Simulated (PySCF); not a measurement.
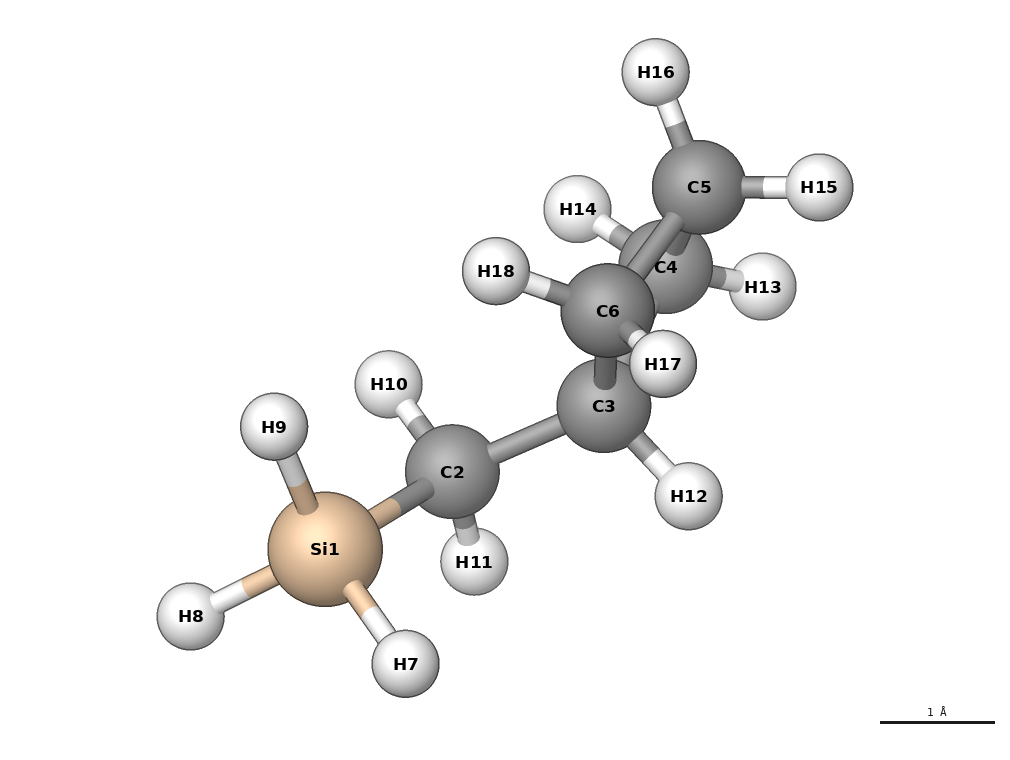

Atoms carry their numbers in the input. Geometry: an image of a reaction path computed with GFN2-xTB, not a minimum.

List the bonds and their lengths. Leave out bonds to hydrogen.

| bond | length (Å) | order |
| --- | --- | --- |
| Si1–C2 | 1.905 | single |
| C2–C3 | 1.525 | single |
| C3–C4 | 1.544 | single |
| C3–C6 | 1.540 | single |
| C4–C5 | 1.535 | single |
| C5–C6 | 1.535 | single |

The PBE0/pcSseg-1 NMR shielding run behind this (18 atoms in its input) took 23 s of wall time on one thread of Intel Xeon Platinum 8488C, with a peak memory of 0.79 GiB. The host was shared with other jobs, which can slow a run.
